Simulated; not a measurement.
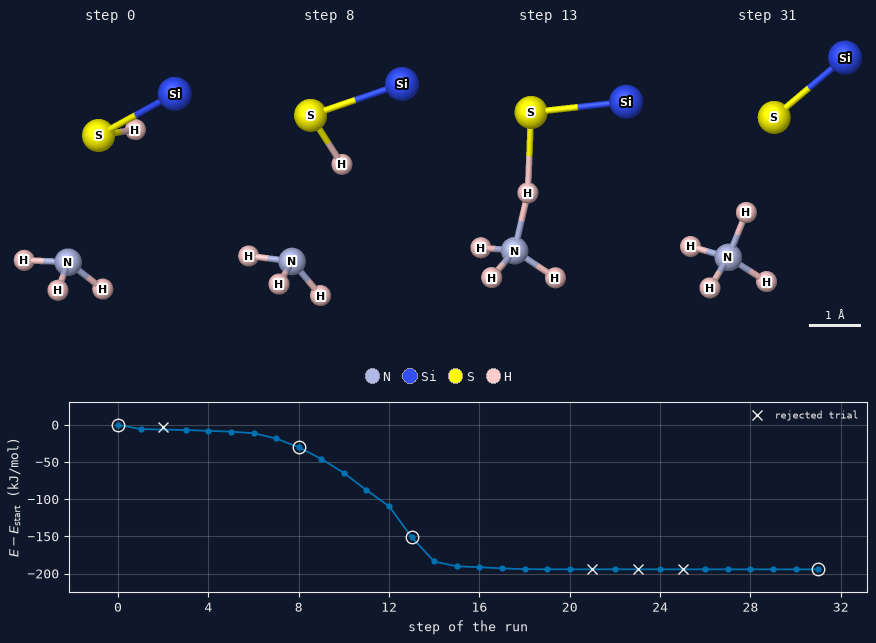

Frames of a relaxation of SiNH$_{4}$S (charge +1), marked on the history of the run. The picture is a ball-and-stick view, seen from a free direction.

Computed with an electronic-structure code, RKS PBE0-D4/def2-TZVP.

Input file:
```yaml
crystal:
  periodic: [false, false, false]
  atoms:
    - {symbol: N, position_ang: [-0.812938, 0.755441, -0.511893]}
    - {symbol: Si, position_ang: [1.232929, -2.493423, 1.669100]}
    - {symbol: S, position_ang: [0.983460, -0.508938, 1.056328]}
    - {symbol: H, position_ang: [-0.911056, 0.470997, -1.496802]}
    - {symbol: H, position_ang: [-0.589059, 1.760680, -0.506896]}
    - {symbol: H, position_ang: [-1.740642, 0.654657, -0.077555]}
    - {symbol: H, position_ang: [1.751436, -0.671653, -0.066988]}
basis:
  gaussian: {orbitals: def2-TZVP}
total_charge: 1
hamiltonian: {xc: pbe0, dispersion: d4}
relax: {f_tol: 0.005, max_steps: 200}
```

Launched with:
```bash
dft run in.yaml --threads 2 --pin off --events-out ev --progress --plain --max-ram 4352MiB
```

> What happens along the run?

After 27 accepted moves (31 points after the start) the energy has fallen by 194.2 kJ/mol. The largest force component goes from 0.9 to 0.0012 eV/Å. The line search rejected the trial steps at points 2, 21, 23, 25 of the run, counted from 0. The largest move after the best rigid fit is that of H7, 1.98 Å. Largest moves by element: H 1.98 Å, Si 0.79 Å, S 0.62 Å, N 0.20 Å. Near-neighbour distances that change, for instance: N1–H7 2.968 → 1.050 Å, S3–H7 1.370 → 2.148 Å, N1–S3 2.699 → 3.195 Å, Si2–S3 2.092 → 1.952 Å. New bonds form, among them: N1–H7 (2.97 → 1.05 Å). Bonds break, among them: S3–H7 (1.37 → 2.15 Å). Bond angles that change, for instance: H4–N1–H6 106.9° → 109.5°, H4–N1–H5 107.2° → 109.5°. From step 0 to 8: H7 moves most (0.91 Å), energy −30.1 kJ/mol. From step 8 to 13: H7 moves most (0.90 Å), energy −121.0 kJ/mol. From step 13 to 31: Si2 moves most (0.91 Å), energy −43.1 kJ/mol.

Limits of the set-up: the start holds two separate molecules, 2.7 Å apart at their closest, whose relative position is a soft coordinate.

Timing: the PBE0-D4/def2-TZVP run behind this (7 atoms in its input) needed 63 s of wall time on 2 threads of Arm Neoverse V1. The host was shared with other jobs. The program was a development build.
